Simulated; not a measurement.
**CAM-B3LYP/STO-3G run of F2Si (SMILES F[Si]F)**

What is the electronic atomisation energy of F2Si at CAM-B3LYP/STO-3G? 

The results are computed with an electronic-structure code.

**1. The structure to begin with**

F2Si: 3 atoms, total charge 0, spin state singlet. As SMILES, `F[Si]F`. The shape is that of a PBE0-D4/def2-TZVP optimisation.

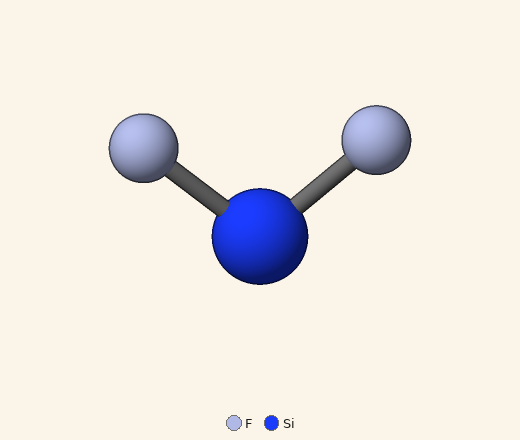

The structure, seen from a chosen angle (fluorine light blue, silicon blue).

**2. A single-point energy at CAM-B3LYP/STO-3G**

Contents of run.yaml:

```yaml
crystal:
  periodic: [false, false, false]
  atoms:
    - symbol: F
      position_ang: [0.166300, 1.246800, 0.229400]
    - symbol: Si
      position_ang: [-0.594900, -0.046400, -0.330100]
    - symbol: F
      position_ang: [0.428600, -1.200400, 0.100700]
basis:
  gaussian:
    orbitals: STO-3G
hamiltonian:
  xc: {name: CAM-B3LYP}
accuracy: high
```

Launch:

```
dft run run.yaml --threads 1 --pin off --max-ram 2610MiB --events-out events.jsonl --progress --plain --runs-dir runs
```

Output:

```text
Warning: RAYON_NUM_THREADS=1 ignored (pool sized by the plan → 1); use --threads N
Functional definition: CAM-B3LYP
  name "CAM-B3LYP"
  parameter alpha = 0.19
  parameter beta = 0.46
  parameter omega = 0.33/bohr
  parameter ac = 0.81
  exchange = (1 - alpha - beta)*b88_x + beta*b88_x_sr(omega) + alpha*exact_x + beta*exact_x_lr(omega)
  correlation = (1 - ac)*vwn5_c + ac*lyp_c
337 factors; integrals over basis functions are off by at most 2.4e-8 eV
137 factors; integrals over basis functions are off by at most 6.5e-10 eV
mean field evaluation 1: about -13136.3279 eV, gradient 2.2e1 eV
mean field evaluation 2: about -13136.6140 eV, gradient 2.4e1 eV
mean field evaluation 4: about -13138.4819 eV, gradient 5.5e-2 eV
mean field evaluation 8: about -13138.4863 eV, gradient 3.4e-4 eV
mean field evaluation 16: about -13138.4863 eV, gradient 9.9e-9 eV
mean field -13138.48628544 eV, -482.8304654042 hartree, gradient 7.8e-9 eV, S^2 0.000000; 0 other end points of the search recorded, 0 dependent functions left out
reference -13138.48629503 eV, -482.8304657564 hartree; 16, 16 occupied and 3, 3 virtual orbitals, 337 factors
Total energy: -13138.48629503 eV, -482.8304657564 hartree
```

Run time: 1 s. Hardware: 1 thread of Arm Neoverse V1, shared host; peak memory 0.091 GiB.

**3. The F atom, same level**

Contents of run.yaml:

```yaml
crystal:
  periodic: [false, false, false]
  atoms:
    - symbol: F
      position_ang: [0.000000, 0.000000, 0.000000]
basis:
  gaussian:
    orbitals: STO-3G
hamiltonian:
  xc: {name: CAM-B3LYP}
magnetization:
  spin_polarized: true
  initial_magnetization: 1
accuracy: high
```

Run the same way, it converges to -98.23985 Eh (log not shown).

**4. The Si atom at the same level**

Contents of run.yaml:

```yaml
crystal:
  periodic: [false, false, false]
  atoms:
    - {symbol: Si, position_ang: [0.000000, 0.000000, 0.000000]}
basis:
  gaussian:
    orbitals: STO-3G
magnetization:
  spin_polarized: true
  initial_magnetization: 2
hamiltonian:
  xc: {name: CAM-B3LYP}
accuracy: high
```

Run the same way, it converges to -285.92344 Eh (log not shown).

**5. Results**

At CAM-B3LYP/STO-3G:

| quantity | value |
| --- | --- |
| molecule: total energy | -482.83047 Eh |
| F atom: total energy | -98.23985 Eh |
| F atom: ⟨S²⟩ | 0.750 |
| Si atom: total energy | -285.92344 Eh |
| Si atom: ⟨S²⟩ | 2.000 |
| electronic atomisation energy | 11.628 eV |

What this shows: Taking the molecule apart into free atoms costs 11.63 eV (1122 kJ/mol), before zero-point energy and without spin-orbit coupling.
